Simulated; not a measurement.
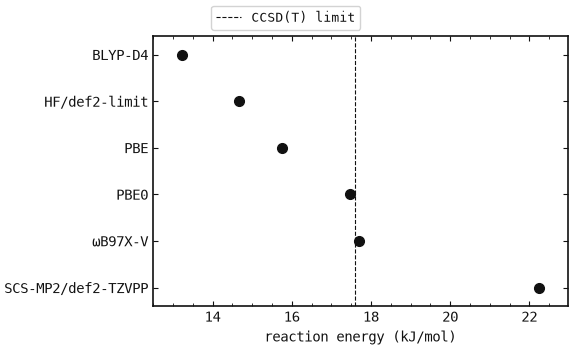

Electronic reaction energy of ZnSiH₃OCl ([SiH3][O][Zn][Cl]) + SiHOF (O[Si]F) [singlet] → ZnClF ([F][Zn][Cl]) + Si₂H₄O₂ (O[Si]O[SiH3]) [singlet] (SMILES in brackets) at several levels (functionals in def2-TZVPP unless a basis is named), isolated molecules at PBE0-D4 triple-zeta geometries, minima by their frequencies, no zero-point or thermal terms. The line is frozen-core CCSD(T) at the basis limit (MP2 extrapolated from triple and quadruple zeta, plus CCSD(T) less MP2 in a smaller set). Choice of cores on heavy atoms: Zn/Cu 3s3p. No dispersion term is added to PBE and PBE0. The distance of SCS-MP2/def2-TZVPP to the limit includes basis error.

Question: What range do the values span, the line included?

Answer: From 13.2 kJ/mol (BLYP-D4) to 22.2 kJ/mol (SCS-MP2/def2-TZVPP).

Question: Give the values.

Answer:
```csv
level,kJ/mol,less CCSD(T) limit
BLYP-D4,13.2,−4.4
HF/def2-limit,14.7,−2.9
PBE,15.7,−1.9
PBE0,17.5,−0.1
ωB97X-V,17.7,0.1
SCS-MP2/def2-TZVPP,22.2,4.6
CCSD(T) limit,17.6,0.0
```

Caveats: no scalar relativity up to krypton; one conformer of each flexible molecule.
